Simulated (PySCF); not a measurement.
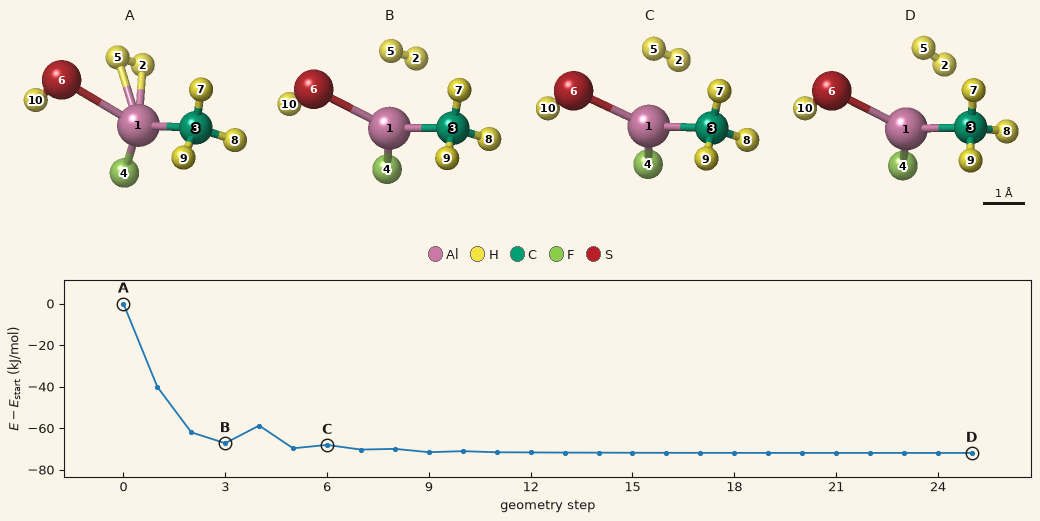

Frames of a relaxation of CH6AlFS (started from a transition state, displaced along its imaginary mode), marked on the history of the run. Style: ball-and-stick. Shown at a tilt.

All numbers below come from RKS PBE0-D4/def2-TZVP, density fitting in PySCF 2.14.0. 

Describe the path.

The energy falls by 71.9 kJ/mol in 25 geometry steps. H5 moves most after the best rigid fit: 0.79 Å. By element the largest moves are H 0.79 Å, S 0.46 Å, Al 0.41 Å, F 0.19 Å, C 0.13 Å. Among the contacts that change: H5–S6 1.959 → 3.164 Å, Al1–H2 1.830 → 2.456 Å, Al1–H5 1.877 → 2.417 Å, Al1–S6 2.319 → 2.184 Å. Bonds break, among them: Al1–H2 (1.83 → 2.46 Å). Bond angles that change, for instance: C3–Al1–S6 116.0° → 122.2°, F4–Al1–S6 110.9° → 116.2°, Al1–C3–H9 105.8° → 110.7°. From step 0 to 3: H5 moves most (0.46 Å), energy −67.2 kJ/mol. From step 3 to 6: H5 moves most (0.18 Å), energy −0.82 kJ/mol. From step 6 to 25: H5 moves most (0.24 Å), energy −3.86 kJ/mol.

| step | E − E(0), kJ/mol |
| --- | --- |
| 0 | 0.00 |
| 1 | -40.09 |
| 2 | -61.95 |
| 3 | -67.20 |
| 4 | -58.69 |
| 5 | -69.65 |
| 6 | -68.02 |
| 7 | -70.27 |
| 8 | -69.92 |
| 9 | -71.52 |
| 10 | -71.03 |
| 11 | -71.56 |
| 12 | -71.63 |
| 13 | -71.72 |
| 14 | -71.75 |
| 15 | -71.80 |
| 16 | -71.83 |
| 17 | -71.84 |
| 18 | -71.85 |
| 19 | -71.86 |
| 20 | -71.86 |
| 21 | -71.87 |
| 22 | -71.88 |
| 23 | -71.88 |
| 24 | -71.88 |
| 25 | -71.88 |

Timing: the PBE0-D4/def2-TZVP run behind this (10 atoms in its input) took 8.2 min on 4 threads of Intel Xeon at 2.5 GHz. The host was shared, so the time is rough.
